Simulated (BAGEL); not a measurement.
# PF3 (SMILES FP(F)F) at 6 levels

Aim: a comparison of 6 runs (HF/STO-3G, HF/3-21G, B3LYP/6-31G*, CIS/cc-pVDZ, RI-MP2/6-311G**, RI-MP2/aug-cc-pVDZ) of PF3. 

The results are computed with BAGEL 1.2.2.

### 1 Starting point

The species is PF3 (4 atoms), meant as a singlet with charge 0. SMILES: `FP(F)F`. The shape is that of a GFN2-xTB optimisation.

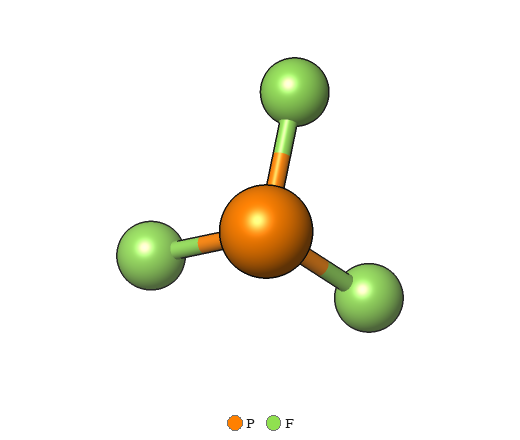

Viewed from a chosen angle; phosphorus orange, fluorine green.

### 2 The energy at HF/STO-3G (run 1)

calc.json

```json
{ "bagel": [

{
  "title": "molecule",
  "basis": "sto-3g",
  "df_basis": "qzvpp-jkfit",
  "angstrom": "false",
  "geometry": [
    { "atom": "P", "xyz": [ -0.00874943,  0.00961871,  1.21375219 ] },
    { "atom": "F", "xyz": [  2.55039328, -0.05586030, -0.38389786 ] },
    { "atom": "F", "xyz": [ -1.22546849,  2.23034926, -0.43121660 ] },
    { "atom": "F", "xyz": [ -1.31619425, -2.18410766, -0.39863773 ] }
  ]
},
{ "title": "hf", "df": "false" },
{ "title": "print", "file": "orbitals.molden", "orbitals": "true" }

]}
```

The run is started by

```
BAGEL_NUM_THREADS=1 BAGEL calc.json > calc.out
```

Standard output:

```text
* using 1 threads per process

  ===============================================================
  ===============================================================

  *** Geometry ***

  { "atom" : "P", "xyz" : [     -0.008749,      0.009619,      1.213752 ] },
  { "atom" : "F", "xyz" : [      2.550393,     -0.055860,     -0.383898 ] },
  { "atom" : "F", "xyz" : [     -1.225468,      2.230349,     -0.431217 ] },
  { "atom" : "F", "xyz" : [     -1.316194,     -2.184108,     -0.398638 ] },

  Number of auxiliary basis functions:      359

  Since a DF basis is specified, we compute 2- and 3-index integrals:
    o Being stored without compression. Storage requirement is 0.002 GB

  Number of basis functions:       24
  Number of electrons      :       42

    * METHOD: MOLECULE                             0.07

  *** RHF ***

  === Nuclear Repulsion ===
   189.1902982709

      * DIIS with orbital gradients will be used.

  === RHF iteration (sto-3g) ===
      0       -630.89670881          0.02924584           0.02
      1       -631.02034691          0.00463875           0.02
      2       -631.02597265          0.00131627           0.02
      3       -631.02657033          0.00028708           0.02
      4       -631.02661142          0.00003634           0.02
      5       -631.02661201          0.00000579           0.02
      6       -631.02661203          0.00000158           0.02
      7       -631.02661203          0.00000032           0.02
      8       -631.02661203          0.00000002           0.01
      9       -631.02661203          0.00000001           0.01
    * SCF iteration converged.

    * Permanent dipole moment:
           (    0.003898,    -0.005512,    -0.653429) a.u.

    * METHOD: HF                                   0.20

    * METHOD: PRINT                                0.00

  ===============================================================
```

Wall time 0.44 s (1 thread of Arm Neoverse V2, shared host).

### 3 A single-point energy at HF/3-21G (run 2)

input.json

```json
{ "bagel" : [

{
  "title" : "molecule",
  "basis" : "3-21g",
  "df_basis" : "qzvpp-jkfit",
  "geometry" : [
    { "atom" : "P", "xyz" : [ -0.00874943,  0.00961871,  1.21375219 ] },
    { "atom" : "F", "xyz" : [  2.55039328, -0.05586030, -0.38389786 ] },
    { "atom" : "F", "xyz" : [ -1.22546849,  2.23034926, -0.43121660 ] },
    { "atom" : "F", "xyz" : [ -1.31619425, -2.18410766, -0.39863773 ] }
  ]
},
{ "title" : "hf", "df" : "false" },
{ "title" : "print", "file" : "orbitals.molden", "orbitals" : "true" }

]}
```

The run is started by

```
BAGEL_NUM_THREADS=1 BAGEL input.json > input.out
```

Standard output:

```text
* using 1 threads per process

  ===============================================================
  ===============================================================

  *** Geometry ***

  { "atom" : "P", "xyz" : [     -0.008749,      0.009619,      1.213752 ] },
  { "atom" : "F", "xyz" : [      2.550393,     -0.055860,     -0.383898 ] },
  { "atom" : "F", "xyz" : [     -1.225468,      2.230349,     -0.431217 ] },
  { "atom" : "F", "xyz" : [     -1.316194,     -2.184108,     -0.398638 ] },

  Number of auxiliary basis functions:      359

  Since a DF basis is specified, we compute 2- and 3-index integrals:
    o Being stored without compression. Storage requirement is 0.005 GB

  Number of basis functions:       40
  Number of electrons      :       42

    * METHOD: MOLECULE                             0.07

  *** RHF ***

  === Nuclear Repulsion ===
   189.1902982709

      * DIIS with orbital gradients will be used.

  === RHF iteration (3-21g) ===
      0       -635.30896182          0.04478112           0.02
      1       -635.72643539          0.01781482           0.02
      2       -635.77036872          0.00412926           0.02
      3       -635.77342119          0.00043161           0.02
      4       -635.77349300          0.00010040           0.02
      5       -635.77349762          0.00002743           0.02
      6       -635.77349790          0.00001067           0.02
      7       -635.77349792          0.00000197           0.02
      8       -635.77349792          0.00000039           0.02
      9       -635.77349792          0.00000010           0.02
     10       -635.77349792          0.00000004           0.02
     11       -635.77349792          0.00000002           0.02
     12       -635.77349792          0.00000000           0.02
    * SCF iteration converged.

    * Permanent dipole moment:
           (    0.006742,    -0.009401,    -1.129646) a.u.

    * METHOD: HF                                   0.28

    * METHOD: PRINT                                0.00

  ===============================================================
```

Run time: 0.52 s. Hardware: 1 thread of Arm Neoverse V2, shared host.

Runs 3 to 5 aren't shown in full; the table further down has their settings and results.

### 4 A single-point energy at RI-MP2/aug-cc-pVDZ (density fitting with cc-pvdz-jkfit, cc-pvtz-ri for correlation) (run 6)

calc.json

```json
{ "bagel": [

{
  "title": "molecule",
  "basis": "aug-cc-pvdz.json",
  "df_basis": "cc-pvdz-jkfit",
  "angstrom": true,
  "geometry": [
    { "atom": "P", "xyz": [   -0.004630,    0.005090,    0.642290 ] },
    { "atom": "F", "xyz": [    1.349610,   -0.029560,   -0.203150 ] },
    { "atom": "F", "xyz": [   -0.648490,    1.180250,   -0.228190 ] },
    { "atom": "F", "xyz": [   -0.696500,   -1.155780,   -0.210950 ] }
  ]
},
{
  "title": "hf"
},
{
  "title": "mp2",
  "ncore": 8,
  "aux_basis": "cc-pvtz-ri"
}

]}
```

The basis set aug-cc-pVDZ is read from a file made from the Basis Set Exchange's data (not shown).

The run is started by

```
BAGEL_NUM_THREADS=1 BAGEL calc.json > calc.out
```

Standard output:

```text
* using 1 threads per process

  ===============================================================
  ===============================================================

  *** Geometry ***

  { "atom" : "P", "xyz" : [     -0.008749,      0.009619,      1.213752 ] },
  { "atom" : "F", "xyz" : [      2.550393,     -0.055860,     -0.383898 ] },
  { "atom" : "F", "xyz" : [     -1.225468,      2.230349,     -0.431217 ] },
  { "atom" : "F", "xyz" : [     -1.316194,     -2.184108,     -0.398638 ] },

  Number of auxiliary basis functions:      322

  Since a DF basis is specified, we compute 2- and 3-index integrals:
    o Being stored without compression. Storage requirement is 0.024 GB

  Number of basis functions:       96
  Number of electrons      :       42

    * METHOD: MOLECULE                             0.09

  *** RHF ***

  === Nuclear Repulsion ===
   189.1902982192

      * DIIS with orbital gradients will be used.

  === RHF iteration (aug-cc-pvdz.json) ===
      0       -638.75533599          0.02266935           0.05
      1       -638.98682103          0.01790805           0.04
      2       -639.17707490          0.00153236           0.04
      3       -639.17960188          0.00026323           0.04
      4       -639.17972359          0.00007775           0.04
      5       -639.17973660          0.00002061           0.04
      6       -639.17973706          0.00000527           0.04
      7       -639.17973708          0.00000245           0.04
      8       -639.17973709          0.00000048           0.04
      9       -639.17973709          0.00000008           0.04
     10       -639.17973709          0.00000003           0.04
     11       -639.17973709          0.00000001           0.04
    * SCF iteration converged.

    * Permanent dipole moment:
           (    0.003180,    -0.006736,    -0.768578) a.u.

    * METHOD: HF                                   0.61

  *** RHF ***

  === Nuclear Repulsion ===
   189.1902982192

      * DIIS with orbital gradients will be used.

  === RHF iteration (aug-cc-pvdz.json) ===
      0       -639.17973709          0.00000000           0.04
    * SCF iteration converged.

    * Permanent dipole moment:
           (    0.003181,    -0.006736,    -0.768577) a.u.

  === DF-MP2 calculation ===

    * freezing 8 orbitals
  Number of auxiliary basis functions:      365

  Since a DF basis is specified, we compute 2- and 3-index integrals:
    o Being stored without compression. Storage requirement is 0.027 GB

  Number of basis functions:       96
  Number of electrons      :       42

    * 3-index integral transformation done
    * assembly done

      MP2 correlation energy:   -0.7341863556      0.17

      MP2 total energy:       -639.9139234440

    * METHOD: MP2                                  0.26

  ===============================================================
```

Wall time 1.1 s (1 thread of Arm Neoverse V2, shared host).

### 5 The series

```
run                                                                                level  integral approximation  Cartesian functions      task  energy (Eh)  wall time
  1                                                                            HF/STO-3G                    none                   no    energy  -631.026612     0.44 s
  2                                                                             HF/3-21G                    none                   no    energy  -635.773498     0.52 s
  3                 B3LYP/6-31G* (density fitting with qzvpp-jkfit, Cartesian functions)             qzvpp-jkfit                  yes  gradient  -640.953810      4.2 s
  4                                     CIS/cc-pVDZ (density fitting with cc-pvtz-jkfit)           cc-pvtz-jkfit                   no   excited  -639.137558      1.1 s
  5       RI-MP2/6-311G** (density fitting with tzvpp-jkfit, cc-pvtz-ri for correlation)             tzvpp-jkfit                   no    energy  -639.940478      1.1 s
  6  RI-MP2/aug-cc-pVDZ (density fitting with cc-pvdz-jkfit, cc-pvtz-ri for correlation)           cc-pvdz-jkfit                   no    energy  -639.913923      1.1 s
```

### 6 Outcome

| quantity | value |
| --- | --- |
| run 6: total energy | -639.91392 Eh |
| run 6: correlation energy (8 core orbitals frozen) | -734.2 mEh |

In words: Among the runs that give it from their own density at one geometry, the dipole moment runs from 1.55 D (B3LYP/6-31G*) to 2.87 D (HF/3-21G). The two ends differ in method and basis. In run 1 the basis is minimal, so dipoles, gaps and forces are rough. All runs together took 8.5 s, the longest 4.2 s.
